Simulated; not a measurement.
## Molecular dynamics of CH$_{7}$BSi$_{2}$ (part 3 of 3)

The same run, continued: CH$_{7}$BSi$_{2}$; RKS r2SCAN-d3bj/6-31G*. The geometry comes from this level: PBE0-D4/def2-TZVP.

Geometry of the input (Å):
```
Si -0.9816  1.6896  -0.4437
B  0.2819  0.2875  0.1763
C  0.2312  -0.8003  1.1869
Si 1.1215  -1.2431  -0.5857
H  -1.5611  1.3203  -1.7663
H  -2.1057  1.9453  0.5011
H  -0.2348  2.9666  -0.6241
H  1.1078  -1.2669  1.6473
H  -0.6701  -1.0476  1.7454
H  2.3816  -1.8772  -0.1372
H  0.4950  -2.0312  -1.6793
```

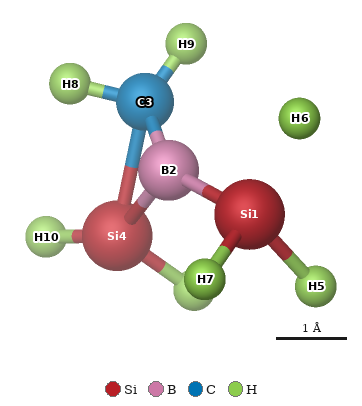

Figure 1. The geometry at step 41 of the log (ball-and-stick view, seen at a tilt; atoms are numbered from 1 in the order of the input).

**Trajectory as extended XYZ, continued**
```
11
Properties=species:S:1:pos:R:3:forces:R:3 step=31 time_fs=15.5 energy=-17576.01758 temperature=1275.5
Si   -0.8654    1.6859   -0.4649   -0.7179   1.0923  -0.7686
B     0.1763    0.3123    0.2893    0.9877   0.8886  -0.9897
C     0.2861   -0.7548    1.2106    0.3779  -2.6772   2.8978
Si    1.0656   -1.2051   -0.6060    0.0149   0.6078   0.2841
H    -1.5717    0.9911   -1.5847   -0.3822   0.1750   0.0909
H    -1.6602    2.3223    0.5927   -0.7493   0.1065   0.1316
H    -0.1697    2.8422   -1.0750    0.3799  -0.0453  -0.1352
H     1.2908   -0.7461    1.6789    0.1272  -0.3787  -0.3900
H    -0.3375   -1.3108    1.9656   -0.2045   0.8397  -0.8943
H     2.0582   -2.2006   -0.2545    0.7442  -0.2393   0.1908
H     0.2039   -1.7598   -1.6378   -0.5780  -0.3693  -0.4174
11
Properties=species:S:1:pos:R:3:forces:R:3 step=32 time_fs=16.0 energy=-17575.96860 temperature=1355.9
Si   -0.8629    1.6875   -0.4672   -1.1439   1.5505  -0.4261
B     0.1773    0.3080    0.2901    0.9410   1.0723  -1.0295
C     0.2930   -0.7542    1.2145    0.4439  -2.7178   3.1066
Si    1.0640   -1.2052   -0.6051   -0.0230   1.1050   0.5365
H    -1.5835    0.9851   -1.5981   -0.2446   0.3234   0.3361
H    -1.6718    2.3692    0.6317   -0.2024  -0.3342  -0.5782
H    -0.1569    2.8508   -1.1003    0.2033  -0.3242   0.0332
H     1.3021   -0.7524    1.6871   -0.0385  -0.3601  -0.4796
H    -0.3387   -1.2975    1.9782   -0.1171   0.8470  -0.9841
H     2.0416   -2.1913   -0.2785    1.1118  -0.5760   0.3240
H     0.2052   -1.7416   -1.6121   -0.9306  -0.5857  -0.8388
11
Properties=species:S:1:pos:R:3:forces:R:3 step=34 time_fs=17.0 energy=-17575.69343 temperature=1154.0
Si   -0.8581    1.6918   -0.4713   -1.6251   2.1347  -0.1248
B     0.1802    0.3007    0.2916    0.8783   1.2907  -0.9792
C     0.3081   -0.7547    1.2251    0.7232  -2.4990   3.1493
Si    1.0617   -1.2049   -0.6028   -0.1146   1.9756   0.9931
H    -1.6048    0.9754   -1.6240   -0.0025   0.5678   0.7405
H    -1.6980    2.4609    0.7040    0.5011  -0.9557  -1.5013
H    -0.1277    2.8623   -1.1489   -0.0979  -0.7504   0.3347
H     1.3267   -0.7677    1.7033   -0.3464  -0.3127  -0.6401
H    -0.3355   -1.2637    1.9960   -0.1253   0.6897  -0.9370
H     2.0148   -2.1793   -0.3285    1.7776  -1.1983   0.5252
H     0.2005   -1.7074   -1.5695   -1.5686  -0.9423  -1.5603
11
Properties=species:S:1:pos:R:3:forces:R:3 step=35 time_fs=17.5 energy=-17575.53887 temperature=1001.8
Si   -0.8555    1.6937   -0.4729   -1.7347   2.3146  -0.1218
B     0.1817    0.2981    0.2916    0.8790   1.3056  -0.8820
C     0.3154   -0.7557    1.2312    0.8985  -2.2513   2.9750
Si    1.0602   -1.2041   -0.6014   -0.1823   2.2553   1.1306
H    -1.6137    0.9733   -1.6352    0.0895   0.6500   0.8875
H    -1.7111    2.5022    0.7332    0.7056  -1.1476  -1.7579
H    -0.1122    2.8643   -1.1730   -0.2216  -0.9034   0.4696
H     1.3394   -0.7780    1.7084   -0.4830  -0.2889  -0.6861
H    -0.3354   -1.2424    1.9998   -0.1912   0.5432  -0.8065
H     2.0054   -2.1761   -0.3518    2.0218  -1.4293   0.5796
H     0.1936   -1.6951   -1.5531   -1.7815  -1.0483  -1.7879
11
Properties=species:S:1:pos:R:3:forces:R:3 step=36 time_fs=18.0 energy=-17575.41564 temperature=946.0
Si   -0.8531    1.6959   -0.4743   -1.8123   2.4041  -0.1519
B     0.1830    0.2957    0.2916    0.8831   1.2994  -0.7700
C     0.3220   -0.7574    1.2376    1.0760  -1.9412   2.6805
Si    1.0583   -1.2029   -0.5997   -0.2625   2.3360   1.1571
H    -1.6231    0.9732   -1.6452    0.1701   0.7134   1.0122
H    -1.7229    2.5418    0.7587    0.8482  -1.2889  -1.9274
H    -0.0988    2.8619   -1.1952   -0.3064  -0.9912   0.5724
H     1.3509   -0.7890    1.7096   -0.5810  -0.2708  -0.6885
H    -0.3365   -1.2182    2.0011   -0.2967   0.3584  -0.6091
H     2.0006   -2.1761   -0.3743    2.1421  -1.5403   0.5923
H     0.1829   -1.6864   -1.5418   -1.8605  -1.0789  -1.8674
11
Properties=species:S:1:pos:R:3:forces:R:3 step=38 time_fs=19.0 energy=-17575.29470 temperature=882.8
Si   -0.8480    1.7015   -0.4757   -1.9225   2.4100  -0.2415
B     0.1853    0.2921    0.2899    0.9335   1.1638  -0.4269
C     0.3340   -0.7624    1.2510    1.3789  -1.2332   1.9037
Si    1.0541   -1.2005   -0.5953   -0.3652   1.8397   0.9097
H    -1.6348    0.9762   -1.6626    0.2819   0.8004   1.2009
H    -1.7418    2.6163    0.7980    1.0209  -1.4829  -2.1093
H    -0.0752    2.8449   -1.2291   -0.3801  -1.0082   0.6856
H     1.3702   -0.8146    1.7089   -0.7068  -0.2336  -0.6350
H    -0.3423   -1.1676    2.0026   -0.5372  -0.0087  -0.1752
H     2.0042   -2.1923   -0.4181    1.9138  -1.3106   0.5022
H     0.1481   -1.6730   -1.5338   -1.6172  -0.9370  -1.6143
11
Properties=species:S:1:pos:R:3:forces:R:3 step=39 time_fs=19.5 energy=-17575.29912 temperature=881.3
Si   -0.8456    1.7046   -0.4757   -1.9446   2.3627  -0.2907
B     0.1865    0.2905    0.2880    0.9697   1.0721  -0.2231
C     0.3405   -0.7649    1.2579    1.3969  -0.8932   1.4504
Si    1.0517   -1.1994   -0.5929   -0.3728   1.3292   0.6532
H    -1.6354    0.9789   -1.6702    0.3079   0.8268   1.2669
H    -1.7469    2.6482    0.8090    1.0685  -1.5489  -2.1501
H    -0.0629    2.8313   -1.2420   -0.3900  -0.9682   0.7137
H     1.3757   -0.8290    1.7069   -0.6658  -0.2212  -0.5492
H    -0.3490   -1.1439    1.9998   -0.6346  -0.1608   0.0321
H     2.0132   -2.2071   -0.4401    1.6001  -1.0019   0.4305
H     0.1245   -1.6681   -1.5358   -1.3353  -0.7966  -1.3338
11
Properties=species:S:1:pos:R:3:forces:R:3 step=40 time_fs=20.0 energy=-17575.33311 temperature=856.7
Si   -0.8435    1.7080   -0.4758   -1.9647   2.2732  -0.3081
B     0.1879    0.2894    0.2857    1.0074   0.9691  -0.0085
C     0.3472   -0.7675    1.2650    1.2912  -0.5713   0.9854
Si    1.0493   -1.1980   -0.5905   -0.3920   0.7242   0.3173
H    -1.6339    0.9817   -1.6759    0.3170   0.8436   1.3101
H    -1.7506    2.6753    0.8143    1.1019  -1.5990  -2.1708
H    -0.0521    2.8149   -1.2509   -0.3737  -0.8892   0.7108
H     1.3784   -0.8439    1.7033   -0.5459  -0.2181  -0.4215
H    -0.3580   -1.1215    1.9962   -0.6904  -0.2802   0.1997
H     2.0273   -2.2228   -0.4613    1.2153  -0.6256   0.3626
H     0.0979   -1.6648   -1.5428   -0.9661  -0.6270  -0.9770
11
Properties=species:S:1:pos:R:3:forces:R:3 step=41 time_fs=20.5 energy=-17575.37161 temperature=929.6
Si   -0.8420    1.7114   -0.4757   -1.9817   2.1742  -0.3017
B     0.1898    0.2890    0.2830    1.0447   0.8465   0.2110
C     0.3539   -0.7700    1.2723    1.0567  -0.2610   0.5279
Si    1.0468   -1.1967   -0.5887   -0.4754   0.1018  -0.0874
H    -1.6325    0.9863   -1.6791    0.3147   0.8478   1.3321
H    -1.7537    2.6988    0.8152    1.1286  -1.6399  -2.1777
H    -0.0420    2.7974   -1.2569   -0.3436  -0.7914   0.6897
H     1.3791   -0.8586    1.6976   -0.3526  -0.2292  -0.2532
H    -0.3689   -1.0983    1.9936   -0.6872  -0.3663   0.3098
H     2.0439   -2.2389   -0.4817    0.8199  -0.2469   0.3100
H     0.0667   -1.6637   -1.5546   -0.5241  -0.4357  -0.5605
11
Properties=species:S:1:pos:R:3:forces:R:3 step=42 time_fs=21.0 energy=-17575.39645 temperature=992.6
Si   -0.8411    1.7148   -0.4757   -2.0001   2.0598  -0.2617
B     0.1921    0.2887    0.2802    1.0795   0.7228   0.4238
C     0.3607   -0.7722    1.2799    0.7102   0.0269   0.1054
Si    1.0445   -1.1955   -0.5872   -0.6030  -0.4899  -0.5154
H    -1.6323    0.9922   -1.6791    0.3036   0.8409   1.3344
H    -1.7545    2.7200    0.8127    1.1471  -1.6758  -2.1746
H    -0.0334    2.7781   -1.2608   -0.2935  -0.6712   0.6461
H     1.3786   -0.8742    1.6914   -0.1100  -0.2512  -0.0595
H    -0.3821   -1.0742    1.9916   -0.6174  -0.4235   0.3607
H     2.0631   -2.2539   -0.5016    0.4371   0.1072   0.2740
H     0.0303   -1.6646   -1.5685   -0.0535  -0.2462  -0.1333
11
Properties=species:S:1:pos:R:3:forces:R:3 step=44 time_fs=22.0 energy=-17575.41203 temperature=958.3
Si   -0.8403    1.7208   -0.4756   -2.0324   1.7827  -0.0109
B     0.1985    0.2884    0.2758    1.1168   0.4962   0.8053
C     0.3735   -0.7786    1.2944   -0.1191   0.5091  -0.4981
Si    1.0399   -1.1937   -0.5844   -0.8081  -1.4553  -1.2352
H    -1.6359    1.0135   -1.6657    0.2313   0.7596   1.2351
H    -1.7482    2.7485    0.7941    1.1645  -1.7188  -2.1396
H    -0.0169    2.7309   -1.2613   -0.1170  -0.3377   0.4748
H     1.3786   -0.9067    1.6820    0.3249  -0.3072   0.2923
H    -0.4115   -1.0322    1.9900   -0.2809  -0.4640   0.2815
H     2.1065   -2.2793   -0.5404   -0.2390   0.6938   0.2444
H    -0.0482   -1.6673   -1.5952    0.7591   0.0416   0.5504
11
Properties=species:S:1:pos:R:3:forces:R:3 step=45 time_fs=22.5 energy=-17575.40796 temperature=960.8
Si   -0.8408    1.7234   -0.4759   -2.0207   1.6517   0.1737
B     0.2028    0.2881    0.2745    1.1099   0.4071   0.9631
C     0.3799   -0.7825    1.3016   -0.5479   0.7188  -0.7202
Si    1.0377   -1.1932   -0.5835   -0.8579  -1.8121  -1.4961
H    -1.6376    1.0290   -1.6550    0.1664   0.6833   1.1341
H    -1.7445    2.7561    0.7760    1.1693  -1.7275  -2.1031
H    -0.0086    2.7078   -1.2592   -0.0122  -0.1658   0.3735
H     1.3790   -0.9232    1.6803    0.5153  -0.3397   0.4403
H    -0.4258   -1.0149    1.9898   -0.0664  -0.4698   0.1999
H     2.1303   -2.2878   -0.5597   -0.5185   0.9160   0.2491
H    -0.0849   -1.6702   -1.6067    1.0627   0.1380   0.7856
11
Properties=species:S:1:pos:R:3:forces:R:3 step=46 time_fs=23.0 energy=-17575.40080 temperature=1040.8
Si   -0.8414    1.7263   -0.4765   -2.0061   1.4962   0.4124
B     0.2080    0.2881    0.2738    1.0916   0.3309   1.1016
C     0.3864   -0.7863    1.3090   -0.9852   0.9069  -0.8767
Si    1.0357   -1.1928   -0.5832   -0.8859  -2.0835  -1.6894
H    -1.6388    1.0466   -1.6424    0.0810   0.5874   1.0023
H    -1.7393    2.7608    0.7541    1.1691  -1.7269  -2.0563
H    -0.0006    2.6827   -1.2557    0.1237   0.0350   0.2447
H     1.3794   -0.9411    1.6814    0.6750  -0.3705   0.5645
H    -0.4409   -0.9983    1.9902    0.1903  -0.4679   0.0824
H     2.1544   -2.2925   -0.5795   -0.7559   1.0865   0.2638
H    -0.1199   -1.6735   -1.6142    1.3025   0.2059   0.9507
11
Properties=species:S:1:pos:R:3:forces:R:3 step=48 time_fs=24.0 energy=-17575.39633 temperature=1081.5
Si   -0.8430    1.7322   -0.4773   -1.9225   1.2274   0.9604
B     0.2186    0.2897    0.2732    1.0810   0.1441   1.3581
C     0.4002   -0.7930    1.3238   -1.7686   1.2516  -1.0885
Si    1.0311   -1.1923   -0.5840   -0.9182  -2.4074  -1.9142
H    -1.6413    1.0838   -1.6101   -0.1516   0.3462   0.6386
H    -1.7211    2.7646    0.6957    1.1364  -1.6967  -1.9081
H     0.0178    2.6321   -1.2461    0.4286   0.4329  -0.0438
H     1.3810   -0.9830    1.6907    0.8651  -0.4088   0.7329
H    -0.4710   -0.9673    1.9905    0.7397  -0.4730  -0.1722
H     2.2027   -2.2903   -0.6237   -1.1284   1.3022   0.3193
H    -0.1854   -1.6814   -1.6140    1.6386   0.2815   1.1178
11
Properties=species:S:1:pos:R:3:forces:R:3 step=49 time_fs=24.5 energy=-17575.41446 temperature=1169.7
Si   -0.8441    1.7351   -0.4773   -1.7998   1.1349   1.2542
B     0.2241    0.2912    0.2733    1.0833   0.0509   1.4701
C     0.4069   -0.7955    1.3312   -2.0851   1.4101  -1.1728
Si    1.0282   -1.1922   -0.5849   -0.9368  -2.4789  -1.9694
H    -1.6417    1.1023   -1.5895   -0.3177   0.1918   0.3875
H    -1.7073    2.7617    0.6607    1.0920  -1.6511  -1.7966
H     0.0272    2.6084   -1.2423    0.5726   0.6003  -0.1787
H     1.3810   -1.0043    1.6995    0.9111  -0.4195   0.7805
H    -0.4850   -0.9520    1.9898    0.9857  -0.4876  -0.2773
H     2.2203   -2.2850   -0.6477   -1.2450   1.3492   0.3585
H    -0.2122   -1.6849   -1.6087    1.7396   0.3001   1.1440
11
Properties=species:S:1:pos:R:3:forces:R:3 step=50 time_fs=25.0 energy=-17575.44871 temperature=1217.4
Si   -0.8454    1.7386   -0.4772   -1.6066   1.0309   1.5385
B     0.2295    0.2924    0.2733    1.0796  -0.0158   1.5714
C     0.4135   -0.7980    1.3384   -2.2879   1.5361  -1.2243
Si    1.0248   -1.1919   -0.5863   -0.9617  -2.5160  -2.0082
H    -1.6408    1.1194   -1.5676   -0.5139   0.0209   0.0963
H    -1.6910    2.7550    0.6206    1.0145  -1.5638  -1.6379
H     0.0370    2.5867   -1.2383    0.7107   0.7465  -0.3084
H     1.3824   -1.0263    1.7102    0.8645  -0.4085   0.7828
H    -0.4978   -0.9382    1.9886    1.2097  -0.5066  -0.3641
H     2.2339   -2.2756   -0.6741   -1.3220   1.3627   0.4038
H    -0.2355   -1.6887   -1.6015    1.8130   0.3137   1.1500
```

**Summary**

| quantity | value |
| --- | --- |
| outcome | finished |
| mean temperature over the second half | 1021 K |
| trajectory | 50 steps, 25 fs |
| ensemble | nvt_langevin |
| temperature in the input | 1500 K |
| time step | 0.5 fs |
| potential energy (last step) | −17575.4487 eV |
| mean-field energy (last step) | −17575.3789 eV |
| dispersion energy (last step) | −0.0698 eV |
| SCF solution under orbital rotations (last step) | stable |
| largest force (length of the vector) (last step) | 3.360 eV/Å |
| dipole moment (last step) | 1.54 D |
| hardware | 2 threads of Arm Neoverse V2, 23 GiB of memory available, shared host |
| wall time | 2.1 min (CPU time 4 min) |
| peak memory | 0.14 GiB |

**Notes**

Warnings of the run: the dispersion correction has no parameters fitted for this combination and takes those fitted for r2SCAN with other terms. So short a trajectory is not equilibrated. The logged temperature at the start can lie below the typed one, since it is counted over all degrees of freedom. The mean temperature stays far from the 1500 K of the thermostat over the second half: the run isn't equilibrated.
